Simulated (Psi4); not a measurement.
Single-point calculation, with input and output: C3H3 (charge +1)

The run: single-point calculation of C3H3, charge +1. Method and program: PBE/6-311+G**, RKS (Psi4 1.11).

The geometry is that of the parent species in another charge or spin state. The geometry comes from this level: PBE0-D4/def2-TZVP.

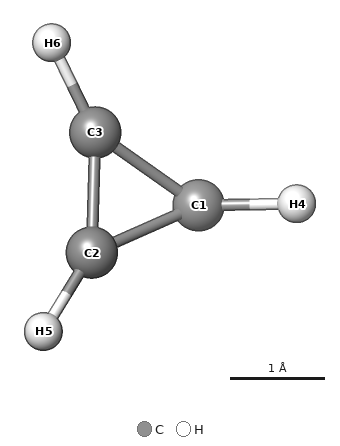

Figure 1. The structure (ball-and-stick view, seen at a tilt; atoms are numbered from 1 in the order of the input). Bond lengths as drawn: C–C 1.31 to 1.45 Å and C–H 1.08 to 1.09 Å.

**Input file (job.in)**
```
memory 1600 MB

molecule system {
  1 1
  C     -0.672510    -0.511460    -0.389220
  C      0.569550     0.236690    -0.449260
  C      0.154530    -0.120620     0.737460
  H     -1.684210    -0.200530    -0.649440
  H      1.315420     0.727680    -1.051860
  H      0.317210    -0.131770     1.802310
  units angstrom
  symmetry c1
}

set globals {
  basis 6-311+G**
  reference rks
  puream true
  scf_type pk
  dft_radial_points 99
  dft_spherical_points 590
}

energy_value, wavefunction = energy("pbe", return_wfn=True)
```

Machine: 1 thread of Intel Xeon @ 2.70GHz, 189 GiB of memory available, shared host.

Launch command:
```bash
psi4 -n 1 job.in job.out
```

**Output**
```
Psi4 1.11 release

   => Loading Basis Set <=

    Name: 6-311+G**
    Role: ORBITAL
    Keyword: BASIS

         ---------------------------------------------------------
                                   SCF
                              RKS Reference
                        1 Threads,   1525 MiB Core
         ---------------------------------------------------------

  ==> Geometry <==

    Molecular point group: c1
    Full point group: C1

    Geometry (in Angstrom), charge = 1, multiplicity = 1:

       Center              X                  Y                   Z               Mass
    ------------   -----------------  -----------------  -----------------  -----------------
         C           -0.687036035506    -0.400085855899    -0.360764318113    12.000000000000
         C            0.555023964494     0.348064144101    -0.420804318113    12.000000000000
         C            0.140003964494    -0.009245855899     0.765915681887    12.000000000000
         H           -1.698736035506    -0.089155855899    -0.620984318113     1.007825032230
         H            1.300893964494     0.839054144101    -1.023404318113     1.007825032230
         H            0.302683964494    -0.020395855899     1.830765681887     1.007825032230

  Running in c1 symmetry.

  Rotational constants: A =      1.07323  B =      0.90073  C =      0.50373 [cm^-1]
  Rotational constants: A =  32174.56989  B =  27003.15449  C =  15101.52367 [MHz]
  Nuclear repulsion =   58.270541790479662

  Charge       = 1
  Multiplicity = 1
  Electrons    = 20
  Nalpha       = 10
  Nbeta        = 10

  ==> Algorithm <==

  SCF Algorithm Type is PK.
  DIIS enabled.
  MOM disabled.
  Fractional occupation disabled.
  Guess Type is SAD.
  Energy threshold   = 1.00e-06
  Density threshold  = 1.00e-06
  Integral threshold = 1.00e-12

  ==> Primary Basis <==

  Basis Set: 6-311+G**
    Blend: 6-311+G**
    Number of shells: 42
    Number of basis functions: 84
    Number of Cartesian functions: 87
    Spherical Harmonics?: true
    Max angular momentum: 2

  ==> DFT Potential <==

   => LibXC <=

    Version 7.1.2

   => Composite Functional: PBE <=

    PBE GGA Exchange-Correlation Functional

    Deriv               =              1
    GGA                 =           TRUE
    Meta                =          FALSE

    Exchange Hybrid     =          FALSE
    MP2 Hybrid          =          FALSE

   => Exchange Functionals <=

    1.0000     XC_GGA_X_PBE

   => Correlation Functionals <=

    1.0000     XC_GGA_C_PBE

   => LibXC Density Thresholds  <==

    XC_GGA_C_PBE:  1.00E-12
    XC_GGA_X_PBE:  1.00E-15

   => Molecular Quadrature <=

    Radial Scheme          =       TREUTLER
    Pruning Scheme         =           NONE
    Nuclear Scheme         =       TREUTLER

    Blocking Scheme        =         OCTREE
    BS radius alpha        =              1
    Pruning alpha          =              1
    Radial Points          =             99
    Spherical Points       =            590
    Total Points           =         338918
    Total Blocks           =           2510
    Max Points             =            256
    Max Functions          =             84
    Weights Tolerance      =       1.00E-15

  ==> Integral Setup <==

  Using in-core PK algorithm.
   Calculation information:
      Number of atoms:                   6
      Number of AO shells:              42
      Number of primitives:             75
      Number of atomic orbitals:        87
      Number of basis functions:        84

      Integral cutoff                 1.00e-12
      Number of threads:                 1

  Performing in-core PK
  Using 12748470 doubles for integral storage.
  We computed 407217 shell quartets total.
  Whereas there are 408156 unique shell quartets.

  ==> DiskJK: Disk-Based J/K Matrices <==

    J tasked:                  Yes
    K tasked:                   No
    wK tasked:                  No
    Memory [MiB]:              379
    Schwarz Cutoff:          1E-12

  Cached 50.0% of DFT collocation blocks in 0.380 [GiB].

  Minimum eigenvalue in the overlap matrix is 1.2526366110E-04.
  Reciprocal condition number of the overlap matrix is 1.6189483070E-05.
    Using symmetric orthogonalization.

  ==> Pre-Iterations <==

  SCF Guess: Superposition of Atomic Densities via on-the-fly atomic UHF (no occupation information).

   -------------------------
    Irrep   Nso     Nmo
   -------------------------
     A         84      84
   -------------------------
    Total      84      84
   -------------------------

  ==> Iterations <==

                        Total Energy        Delta E     RMS |[F,P]|

   @RKS iter SAD:  -115.42739361376370   -1.15427e+02   0.00000e+00
   @RKS iter   1:  -115.34786639370502    7.95272e-02   7.62281e-03 ADIIS/DIIS
   @RKS iter   2:  -115.13208291826956    2.15783e-01   1.03373e-02 ADIIS/DIIS
   @RKS iter   3:  -115.50346310100564   -3.71380e-01   3.70610e-03 ADIIS/DIIS
   @RKS iter   4:  -115.55663781359613   -5.31747e-02   9.15994e-04 ADIIS/DIIS
   @RKS iter   5:  -115.55962217046030   -2.98436e-03   7.90863e-05 DIIS
   @RKS iter   6:  -115.55964584373358   -2.36733e-05   3.13928e-05 DIIS
   @RKS iter   7:  -115.55964972747741   -3.88374e-06   6.94354e-06 DIIS
   @RKS iter   8:  -115.55964990762908   -1.80152e-07   1.06651e-06 DIIS
   @RKS iter   9:  -115.55964991176320   -4.13412e-09   3.37059e-07 DIIS
  Energy and wave function converged.

  ==> Post-Iterations <==

   Electrons on quadrature grid:
      Ntotal   =   20.0000000002 ; deviation = 2.228e-10

    Orbital Energies [Eh]
    ---------------------

    Doubly Occupied:

       1A    -10.240002     2A    -10.219334     3A    -10.218554
       4A     -1.127860     5A     -0.812765     6A     -0.791190
       7A     -0.740588     8A     -0.643555     9A     -0.589301
      10A     -0.569076

    Virtual:

      11A     -0.403880    12A     -0.321197    13A     -0.171122
      14A     -0.169643    15A     -0.157923    16A     -0.136262
      17A     -0.131097    18A     -0.121084    19A     -0.086031
      20A     -0.083383    21A     -0.056631    22A     -0.048232
      23A     -0.026961    24A     -0.026878    25A     -0.024897
      26A      0.014612    27A      0.015110    28A      0.019938
      29A      0.048099    30A      0.127605    31A      0.167002
      32A      0.215914    33A      0.252756    34A      0.262629
      35A      0.271628    36A      0.285547    37A      0.319892
      38A      0.327895    39A      0.384277    40A      0.384527
      41A      0.474101    42A      0.496126    43A      0.517864
      44A      0.552441    45A      0.625882    46A      0.710049
      47A      0.747617    48A      0.852393    49A      0.940157
      50A      0.997617    51A      1.007176    52A      1.159575
      53A      1.244631    54A      1.300081    55A      1.316715
      56A      1.354409    57A      1.421072    58A      1.481033
      59A      1.552778    60A      1.607811    61A      1.623166
      62A      1.713008    63A      1.767449    64A      1.895835
      65A      1.981318    66A      2.142518    67A      2.190685
      68A      2.242553    69A      2.265820    70A      2.325895
      71A      2.378641    72A      2.433549    73A      2.516656
      74A      2.535072    75A      2.552045    76A      2.620152
      77A      2.743326    78A      3.058508    79A      3.282690
      80A      3.611524    81A      3.670575    82A     23.034127
      83A     23.417879    84A     23.925717

    Final Occupation by Irrep:
              A
    DOCC [    10 ]
    NA   [    10 ]
    NB   [    10 ]

  @RKS Final Energy:  -115.55964991176320

   => Energetics <=

    Nuclear Repulsion Energy =             58.2705417904796619
    One-Electron Energy =                -263.6884729291126632
    Two-Electron Energy =                 106.7061639828040143
    DFT Exchange-Correlation Energy =     -16.8478827559342115
    Empirical Dispersion Energy =           0.0000000000000000
    VV10 Nonlocal Energy =                  0.0000000000000000
    Total Energy =                       -115.5596499117632021

Computation Completed

Properties will be evaluated at   0.000000,   0.000000,   0.000000 [a0]

Properties computed using the SCF density matrix

 Multipole Moments:

 ------------------------------------------------------------------------------------
     Multipole            Electronic (a.u.)      Nuclear  (a.u.)        Total (a.u.)
 ------------------------------------------------------------------------------------

 L = 1.  Multiply by 2.5417464519 to convert [e a0] to [Debye]
 Dipole X            :          0.0428108           -0.0892078           -0.0463970
 Dipole Y            :         -0.4727418            0.6838863            0.2111444
 Dipole Z            :         -0.1273292            0.1747228            0.0473936
 Magnitude           :                                                    0.2213161

 ------------------------------------------------------------------------------------

	total time  =         15 seconds =       0.25 minutes

    Psi4 run time: 0:00:14.85
```

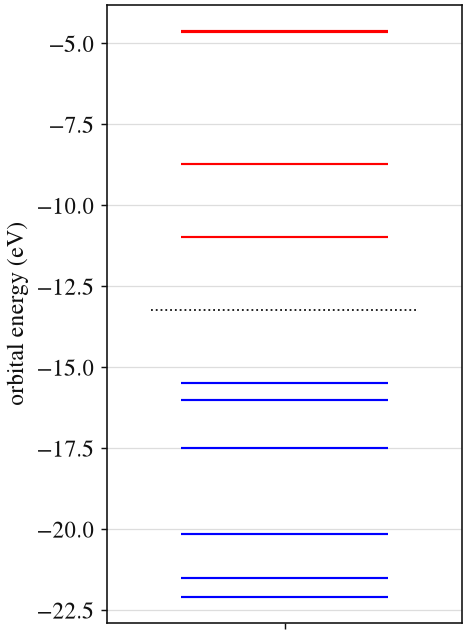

Figure 2. Orbital energies near the frontier; the dotted line parts filled from empty levels, and levels within 0.02 eV of each other stand side by side. Highest filled −15.49 eV, lowest empty −10.99 eV, 4.50 eV apart.

**Summary**

- outcome: converged
- total energy: −115.559650 hartree
- basis functions: 84
- HOMO: −15.49 eV
- LUMO: −10.99 eV
- wall time: 17 s
- peak memory: 0.71 GiB
